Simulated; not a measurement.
**CH6ClGe: molecular dynamics (part 1 of 3)**

- system: CH6ClGe, multiplicity 2
- method: UKS B3LYP-D4/def2-SVP

It belongs to a series of runs on one base structure; here: dynamics from the highest image of the converged band. Figures and captions count atoms from 1; the log counts them from 0 in places.

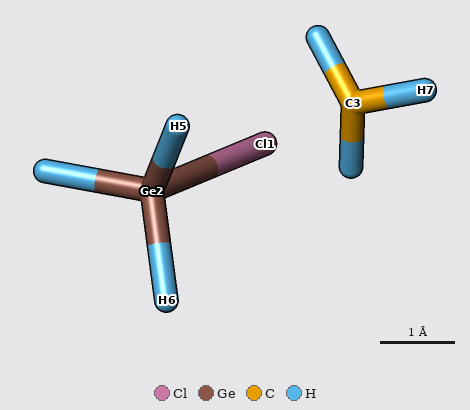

**Figure 1.** The starting structure (stick view, seen at a tilt; atoms are numbered from 1 in the order of the input). Sticks mark near contacts. Bond lengths as drawn: Cl–Ge 2.54 Å, C–H 1.09 Å and Ge–H 1.55 Å.

## Summary

| quantity | value |
| --- | --- |
| outcome | finished |
| mean temperature over the second half | 476 K |
| trajectory | 200 steps, 100 fs |
| ensemble | nve |
| temperature in the input | 300.0 K |
| time step | 0.5 fs |
| potential energy (last step) | −70164.1545 eV |
| mean-field energy (last step) | −70163.9538 eV |
| ⟨S²⟩ (last step) | 0.751 |
| largest force (length of the vector) (last step) | 1.234 eV/Å |
| hardware | 2 threads of Arm Neoverse V2, 24 GiB of memory available, shared host |
| wall time | 10 min (CPU time 19 min) |
| peak memory | 0.28 GiB |

## Remarks

So short a trajectory is not equilibrated.

## The input
```yaml
crystal:
  periodic: [false, false, false]
  atoms:
    - { symbol: Cl, position_ang: [-0.250726, 0.032281, -0.146422] }
    - { symbol: Ge, position_ang: [2.022054, -0.377064, 0.908441] }
    - { symbol: C, position_ang: [-2.103218, 0.390011, -0.949856] }
    - { symbol: H, position_ang: [1.841669, -0.309404, 2.442314] }
    - { symbol: H, position_ang: [2.991445, 0.727254, 0.426792] }
    - { symbol: H, position_ang: [2.534325, -1.77311, 0.483181] }
    - { symbol: H, position_ang: [-1.892979, 0.721389, -1.970543] }
    - { symbol: H, position_ang: [-2.529762, 1.164172, -0.306019] }
    - { symbol: H, position_ang: [-2.612809, -0.575529, -0.887988] }
magnetization:
  spin_polarized: true
  initial_magnetization: 1
basis:
  gaussian: { orbitals: def2-SVP }
hamiltonian:
  xc: b3lyp
  dispersion: d4
md:
  timestep: 0.5
  n_steps: 200
  ensemble: nve
  temperature: 300.0
  initial_velocities: maxwell_boltzmann
  seed: 9747
```

Command:
```bash
dft run input.yaml --threads 2 --pin off --max-ram 3072MiB --backend cpu --events-out ev --progress --plain --runs-dir out
```

## Output
```
Engine: dft, aarch64-unknown-linux-gnu
Functional definition: B3LYP
  parameter a0 = 0.2
  parameter ax = 0.72
  parameter ac = 0.81
  exchange = (1 - a0 - ax)*slater_x + ax*b88_x + a0*exact_x
  correlation = (1 - ac)*vwn_rpa_c + ac*lyp_c
1011 factors; integrals over basis functions are off by at most 3.2e-4 eV
mean field evaluation 1: about -70159.2185 eV, gradient 3.0e1 eV
mean field evaluation 2: about -70152.5243 eV, gradient 4.3e1 eV
mean field evaluation 4: about -70163.6692 eV, gradient 1.8e0 eV
mean field evaluation 8: about -70163.7028 eV, gradient 2.1e-1 eV
mean field evaluation 16: about -70163.7032 eV, gradient 1.5e-4 eV
mean field -70163.70318170 eV, -2578.4685332612 hartree, gradient 3.6e-5 eV, S^2 0.760789; 0 other end points of the search recorded, 0 dependent functions left out
the calculation of the forces begins
reference -70163.70346335 eV, -2578.4685436118 hartree; 31, 30 occupied and 63, 64 virtual orbitals, 1011 factors
md step     0: t =     0.00 fs  T =   300.0 K  F+E_penalty+E_count = -70163.91973520 eV  E_kin = 0.271446 eV  conserved = -70163.64828920 eV  (30 SCF iters)
these checks for a lower state are left out or cut short: starts, cluster_reference, orbital_swaps, neighbouring_geometries, increment
1011 factors; integrals over basis functions are off by at most 3.3e-4 eV
mean field -70163.69709142 eV, -2578.4683094476 hartree, gradient 6.3e-5 eV, S^2 0.760611; 0 other end points of the search recorded, 0 dependent functions left out
the calculation of the forces begins
reference -70163.69737327 eV, -2578.4683198055 hartree; 31, 30 occupied and 63, 64 virtual orbitals, 1011 factors
md step     1: t =     0.50 fs  T =   293.5 K  F+E_penalty+E_count = -70163.91371213 eV  E_kin = 0.265541 eV  conserved = -70163.64817064 eV  (29 SCF iters)
[... from here on the SCF iterations and repeated set-up lines of each step are left out, up to the last step ...]
md step     2: t =     1.00 fs  T =   276.0 K  F+E_penalty+E_count = -70163.89767002 eV  E_kin = 0.249728 eV  conserved = -70163.64794179 eV  (30 SCF iters)
md step     3: t =     1.50 fs  T =   251.3 K  F+E_penalty+E_count = -70163.87506692 eV  E_kin = 0.227402 eV  conserved = -70163.64766451 eV  (30 SCF iters)
md step     4: t =     2.00 fs  T =   224.1 K  F+E_penalty+E_count = -70163.85018141 eV  E_kin = 0.202780 eV  conserved = -70163.64740094 eV  (28 SCF iters)
md step     5: t =     2.50 fs  T =   198.9 K  F+E_penalty+E_count = -70163.82713932 eV  E_kin = 0.179941 eV  conserved = -70163.64719796 eV  (28 SCF iters)
md step     6: t =     3.00 fs  T =   179.1 K  F+E_penalty+E_count = -70163.80913380 eV  E_kin = 0.162047 eV  conserved = -70163.64708662 eV  (28 SCF iters)
md step     7: t =     3.50 fs  T =   166.7 K  F+E_penalty+E_count = -70163.79792917 eV  E_kin = 0.150854 eV  conserved = -70163.64707562 eV  (29 SCF iters)
md step     8: t =     4.00 fs  T =   162.0 K  F+E_penalty+E_count = -70163.79370914 eV  E_kin = 0.146555 eV  conserved = -70163.64715367 eV  (28 SCF iters)
md step     9: t =     4.50 fs  T =   163.5 K  F+E_penalty+E_count = -70163.79525787 eV  E_kin = 0.147967 eV  conserved = -70163.64729086 eV  (29 SCF iters)
md step    10: t =     5.00 fs  T =   169.1 K  F+E_penalty+E_count = -70163.80043746 eV  E_kin = 0.152993 eV  conserved = -70163.64744452 eV  (29 SCF iters)
md step    11: t =     5.50 fs  T =   176.1 K  F+E_penalty+E_count = -70163.80686509 eV  E_kin = 0.159296 eV  conserved = -70163.64756898 eV  (28 SCF iters)
md step    12: t =     6.00 fs  T =   182.4 K  F+E_penalty+E_count = -70163.81262842 eV  E_kin = 0.164999 eV  conserved = -70163.64762975 eV  (28 SCF iters)
md step    13: t =     6.50 fs  T =   187.0 K  F+E_penalty+E_count = -70163.81681753 eV  E_kin = 0.169200 eV  conserved = -70163.64761747 eV  (28 SCF iters)
md step    14: t =     7.00 fs  T =   190.2 K  F+E_penalty+E_count = -70163.81965555 eV  E_kin = 0.172099 eV  conserved = -70163.64755684 eV  (28 SCF iters)
md step    15: t =     7.50 fs  T =   193.0 K  F+E_penalty+E_count = -70163.82211380 eV  E_kin = 0.174616 eV  conserved = -70163.64749745 eV  (29 SCF iters)
md step    16: t =     8.00 fs  T =   196.3 K  F+E_penalty+E_count = -70163.82513815 eV  E_kin = 0.177643 eV  conserved = -70163.64749506 eV  (28 SCF iters)
md step    17: t =     8.50 fs  T =   200.3 K  F+E_penalty+E_count = -70163.82882671 eV  E_kin = 0.181251 eV  conserved = -70163.64757535 eV  (28 SCF iters)
md step    18: t =     9.00 fs  T =   203.7 K  F+E_penalty+E_count = -70163.83203317 eV  E_kin = 0.184315 eV  conserved = -70163.64771850 eV  (30 SCF iters)
md step    19: t =     9.50 fs  T =   204.2 K  F+E_penalty+E_count = -70163.83266999 eV  E_kin = 0.184807 eV  conserved = -70163.64786282 eV  (30 SCF iters)
md step    20: t =    10.00 fs  T =   199.7 K  F+E_penalty+E_count = -70163.82864035 eV  E_kin = 0.180707 eV  conserved = -70163.64793348 eV  (31 SCF iters)
md step    21: t =    10.50 fs  T =   189.1 K  F+E_penalty+E_count = -70163.81896977 eV  E_kin = 0.171091 eV  conserved = -70163.64787861 eV  (30 SCF iters)
md step    22: t =    11.00 fs  T =   173.4 K  F+E_penalty+E_count = -70163.80459103 eV  E_kin = 0.156896 eV  conserved = -70163.64769510 eV  (28 SCF iters)
md step    23: t =    11.50 fs  T =   155.8 K  F+E_penalty+E_count = -70163.78839546 eV  E_kin = 0.140965 eV  conserved = -70163.64743065 eV  (28 SCF iters)
md step    24: t =    12.00 fs  T =   140.7 K  F+E_penalty+E_count = -70163.77450529 eV  E_kin = 0.127339 eV  conserved = -70163.64716612 eV  (28 SCF iters)
md step    25: t =    12.50 fs  T =   132.7 K  F+E_penalty+E_count = -70163.76704318 eV  E_kin = 0.120061 eV  conserved = -70163.64698268 eV  (28 SCF iters)
md step    26: t =    13.00 fs  T =   134.8 K  F+E_penalty+E_count = -70163.76887213 eV  E_kin = 0.121937 eV  conserved = -70163.64693541 eV  (28 SCF iters)
md step    27: t =    13.50 fs  T =   147.8 K  F+E_penalty+E_count = -70163.78073538 eV  E_kin = 0.133699 eV  conserved = -70163.64703621 eV  (28 SCF iters)
md step    28: t =    14.00 fs  T =   170.0 K  F+E_penalty+E_count = -70163.80104411 eV  E_kin = 0.153786 eV  conserved = -70163.64725777 eV  (28 SCF iters)
md step    29: t =    14.50 fs  T =   197.5 K  F+E_penalty+E_count = -70163.82628716 eV  E_kin = 0.178742 eV  conserved = -70163.64754560 eV  (28 SCF iters)
md step    30: t =    15.00 fs  T =   225.5 K  F+E_penalty+E_count = -70163.85186646 eV  E_kin = 0.204030 eV  conserved = -70163.64783679 eV  (28 SCF iters)
md step    31: t =    15.50 fs  T =   248.7 K  F+E_penalty+E_count = -70163.87309439 eV  E_kin = 0.225023 eV  conserved = -70163.64807116 eV  (30 SCF iters)
md step    32: t =    16.00 fs  T =   263.0 K  F+E_penalty+E_count = -70163.88615446 eV  E_kin = 0.237953 eV  conserved = -70163.64820167 eV  (30 SCF iters)
md step    33: t =    16.50 fs  T =   266.0 K  F+E_penalty+E_count = -70163.88887731 eV  E_kin = 0.240679 eV  conserved = -70163.64819828 eV  (29 SCF iters)
md step    34: t =    17.00 fs  T =   257.7 K  F+E_penalty+E_count = -70163.88122469 eV  E_kin = 0.233168 eV  conserved = -70163.64805668 eV  (30 SCF iters)
md step    35: t =    17.50 fs  T =   240.4 K  F+E_penalty+E_count = -70163.86535112 eV  E_kin = 0.217545 eV  conserved = -70163.64780588 eV  (30 SCF iters)
md step    36: t =    18.00 fs  T =   218.4 K  F+E_penalty+E_count = -70163.84513827 eV  E_kin = 0.197630 eV  conserved = -70163.64750833 eV  (28 SCF iters)
md step    37: t =    18.50 fs  T =   196.7 K  F+E_penalty+E_count = -70163.82521793 eV  E_kin = 0.177976 eV  conserved = -70163.64724233 eV  (28 SCF iters)
md step    38: t =    19.00 fs  T =   179.8 K  F+E_penalty+E_count = -70163.80972790 eV  E_kin = 0.162648 eV  conserved = -70163.64708007 eV  (28 SCF iters)
md step    39: t =    19.50 fs  T =   170.4 K  F+E_penalty+E_count = -70163.80120411 eV  E_kin = 0.154149 eV  conserved = -70163.64705496 eV  (28 SCF iters)
md step    40: t =    20.00 fs  T =   169.0 K  F+E_penalty+E_count = -70163.80005188 eV  E_kin = 0.152900 eV  conserved = -70163.64715173 eV  (28 SCF iters)
md step    41: t =    20.50 fs  T =   174.0 K  F+E_penalty+E_count = -70163.80477553 eV  E_kin = 0.157460 eV  conserved = -70163.64731548 eV  (28 SCF iters)
md step    42: t =    21.00 fs  T =   182.7 K  F+E_penalty+E_count = -70163.81281455 eV  E_kin = 0.165336 eV  conserved = -70163.64747891 eV  (30 SCF iters)
md step    43: t =    21.50 fs  T =   192.3 K  F+E_penalty+E_count = -70163.82157593 eV  E_kin = 0.173985 eV  conserved = -70163.64759127 eV  (28 SCF iters)
md step    44: t =    22.00 fs  T =   200.7 K  F+E_penalty+E_count = -70163.82923496 eV  E_kin = 0.181601 eV  conserved = -70163.64763363 eV  (28 SCF iters)
md step    45: t =    22.50 fs  T =   207.2 K  F+E_penalty+E_count = -70163.83506046 eV  E_kin = 0.187444 eV  conserved = -70163.64761683 eV  (28 SCF iters)
md step    46: t =    23.00 fs  T =   211.9 K  F+E_penalty+E_count = -70163.83926458 eV  E_kin = 0.191693 eV  conserved = -70163.64757148 eV  (28 SCF iters)
md step    47: t =    23.50 fs  T =   215.5 K  F+E_penalty+E_count = -70163.84253967 eV  E_kin = 0.195006 eV  conserved = -70163.64753349 eV  (28 SCF iters)
md step    48: t =    24.00 fs  T =   218.8 K  F+E_penalty+E_count = -70163.84550610 eV  E_kin = 0.197976 eV  conserved = -70163.64752979 eV  (28 SCF iters)
md step    49: t =    24.50 fs  T =   221.8 K  F+E_penalty+E_count = -70163.84827648 eV  E_kin = 0.200702 eV  conserved = -70163.64757428 eV  (28 SCF iters)
md step    50: t =    25.00 fs  T =   223.9 K  F+E_penalty+E_count = -70163.85025069 eV  E_kin = 0.202591 eV  conserved = -70163.64765922 eV  (28 SCF iters)
md step    51: t =    25.50 fs  T =   223.8 K  F+E_penalty+E_count = -70163.85021618 eV  E_kin = 0.202455 eV  conserved = -70163.64776094 eV  (30 SCF iters)
md step    52: t =    26.00 fs  T =   219.8 K  F+E_penalty+E_count = -70163.84672153 eV  E_kin = 0.198880 eV  conserved = -70163.64784193 eV  (30 SCF iters)
md step    53: t =    26.50 fs  T =   210.9 K  F+E_penalty+E_count = -70163.83865142 eV  E_kin = 0.190789 eV  conserved = -70163.64786238 eV  (30 SCF iters)
md step    54: t =    27.00 fs  T =   196.8 K  F+E_penalty+E_count = -70163.82584047 eV  E_kin = 0.178048 eV  conserved = -70163.64779248 eV  (28 SCF iters)
md step    55: t =    27.50 fs  T =   178.9 K  F+E_penalty+E_count = -70163.80952096 eV  E_kin = 0.161894 eV  conserved = -70163.64762729 eV  (28 SCF iters)
md step    56: t =    28.00 fs  T =   160.2 K  F+E_penalty+E_count = -70163.79238422 eV  E_kin = 0.144989 eV  conserved = -70163.64739567 eV  (27 SCF iters)
md step    57: t =    28.50 fs  T =   144.7 K  F+E_penalty+E_count = -70163.77811914 eV  E_kin = 0.130960 eV  conserved = -70163.64715883 eV  (26 SCF iters)
md step    58: t =    29.00 fs  T =   136.5 K  F+E_penalty+E_count = -70163.77046000 eV  E_kin = 0.123467 eV  conserved = -70163.64699259 eV  (27 SCF iters)
md step    59: t =    29.50 fs  T =   138.2 K  F+E_penalty+E_count = -70163.77200625 eV  E_kin = 0.125045 eV  conserved = -70163.64696093 eV  (27 SCF iters)
md step    60: t =    30.00 fs  T =   150.5 K  F+E_penalty+E_count = -70163.78323660 eV  E_kin = 0.136148 eV  conserved = -70163.64708831 eV  (28 SCF iters)
md step    61: t =    30.50 fs  T =   171.1 K  F+E_penalty+E_count = -70163.80213959 eV  E_kin = 0.154795 eV  conserved = -70163.64734446 eV  (28 SCF iters)
md step    62: t =    31.00 fs  T =   195.6 K  F+E_penalty+E_count = -70163.82467026 eV  E_kin = 0.177015 eV  conserved = -70163.64765510 eV  (27 SCF iters)
md step    63: t =    31.50 fs  T =   218.8 K  F+E_penalty+E_count = -70163.84588949 eV  E_kin = 0.197960 eV  conserved = -70163.64792967 eV  (29 SCF iters)
md step    64: t =    32.00 fs  T =   235.7 K  F+E_penalty+E_count = -70163.86136534 eV  E_kin = 0.213270 eV  conserved = -70163.64809494 eV  (28 SCF iters)
md step    65: t =    32.50 fs  T =   243.4 K  F+E_penalty+E_count = -70163.86833454 eV  E_kin = 0.220219 eV  conserved = -70163.64811544 eV  (30 SCF iters)
md step    66: t =    33.00 fs  T =   241.2 K  F+E_penalty+E_count = -70163.86628274 eV  E_kin = 0.218283 eV  conserved = -70163.64799963 eV  (29 SCF iters)
md step    67: t =    33.50 fs  T =   231.1 K  F+E_penalty+E_count = -70163.85685158 eV  E_kin = 0.209063 eV  conserved = -70163.64778832 eV  (30 SCF iters)
md step    68: t =    34.00 fs  T =   216.3 K  F+E_penalty+E_count = -70163.84322135 eV  E_kin = 0.195681 eV  conserved = -70163.64754021 eV  (28 SCF iters)
md step    69: t =    34.50 fs  T =   201.0 K  F+E_penalty+E_count = -70163.82921473 eV  E_kin = 0.181904 eV  conserved = -70163.64731079 eV  (28 SCF iters)
md step    70: t =    35.00 fs  T =   189.3 K  F+E_penalty+E_count = -70163.81839628 eV  E_kin = 0.171250 eV  conserved = -70163.64714636 eV  (28 SCF iters)
md step    71: t =    35.50 fs  T =   183.8 K  F+E_penalty+E_count = -70163.81334101 eV  E_kin = 0.166268 eV  conserved = -70163.64707295 eV  (27 SCF iters)
md step    72: t =    36.00 fs  T =   185.8 K  F+E_penalty+E_count = -70163.81520389 eV  E_kin = 0.168107 eV  conserved = -70163.64709652 eV  (27 SCF iters)
md step    73: t =    36.50 fs  T =   195.0 K  F+E_penalty+E_count = -70163.82362252 eV  E_kin = 0.176421 eV  conserved = -70163.64720127 eV  (27 SCF iters)
md step    74: t =    37.00 fs  T =   209.5 K  F+E_penalty+E_count = -70163.83695520 eV  E_kin = 0.189600 eV  conserved = -70163.64735523 eV  (27 SCF iters)
md step    75: t =    37.50 fs  T =   226.9 K  F+E_penalty+E_count = -70163.85279190 eV  E_kin = 0.205277 eV  conserved = -70163.64751518 eV  (27 SCF iters)
md step    76: t =    38.00 fs  T =   244.2 K  F+E_penalty+E_count = -70163.86863759 eV  E_kin = 0.221000 eV  conserved = -70163.64763713 eV  (27 SCF iters)
md step    77: t =    38.50 fs  T =   259.6 K  F+E_penalty+E_count = -70163.88260059 eV  E_kin = 0.234911 eV  conserved = -70163.64768938 eV  (27 SCF iters)
md step    78: t =    39.00 fs  T =   272.1 K  F+E_penalty+E_count = -70163.89387816 eV  E_kin = 0.246212 eV  conserved = -70163.64766633 eV  (27 SCF iters)
md step    79: t =    39.50 fs  T =   282.1 K  F+E_penalty+E_count = -70163.90284006 eV  E_kin = 0.255247 eV  conserved = -70163.64759332 eV  (28 SCF iters)
md step    80: t =    40.00 fs  T =   290.8 K  F+E_penalty+E_count = -70163.91062897 eV  E_kin = 0.263109 eV  conserved = -70163.64752043 eV  (28 SCF iters)
md step    81: t =    40.50 fs  T =   299.4 K  F+E_penalty+E_count = -70163.91839012 eV  E_kin = 0.270890 eV  conserved = -70163.64750013 eV  (26 SCF iters)
md step    82: t =    41.00 fs  T =   308.2 K  F+E_penalty+E_count = -70163.92646426 eV  E_kin = 0.278901 eV  conserved = -70163.64756375 eV  (27 SCF iters)
md step    83: t =    41.50 fs  T =   316.3 K  F+E_penalty+E_count = -70163.93393696 eV  E_kin = 0.286239 eV  conserved = -70163.64769784 eV  (30 SCF iters)
md step    84: t =    42.00 fs  T =   321.6 K  F+E_penalty+E_count = -70163.93883294 eV  E_kin = 0.290982 eV  conserved = -70163.64785052 eV  (30 SCF iters)
md step    85: t =    42.50 fs  T =   321.6 K  F+E_penalty+E_count = -70163.93890628 eV  E_kin = 0.290954 eV  conserved = -70163.64795226 eV  (29 SCF iters)
md step    86: t =    43.00 fs  T =   314.7 K  F+E_penalty+E_count = -70163.93269700 eV  E_kin = 0.284750 eV  conserved = -70163.64794684 eV  (30 SCF iters)
md step    87: t =    43.50 fs  T =   301.2 K  F+E_penalty+E_count = -70163.92038682 eV  E_kin = 0.272572 eV  conserved = -70163.64781529 eV  (29 SCF iters)
md step    88: t =    44.00 fs  T =   283.5 K  F+E_penalty+E_count = -70163.90408663 eV  E_kin = 0.256502 eV  conserved = -70163.64758442 eV  (28 SCF iters)
md step    89: t =    44.50 fs  T =   265.4 K  F+E_penalty+E_count = -70163.88742830 eV  E_kin = 0.240112 eV  conserved = -70163.64731651 eV  (27 SCF iters)
md step    90: t =    45.00 fs  T =   251.5 K  F+E_penalty+E_count = -70163.87460627 eV  E_kin = 0.227518 eV  conserved = -70163.64708796 eV  (26 SCF iters)
```
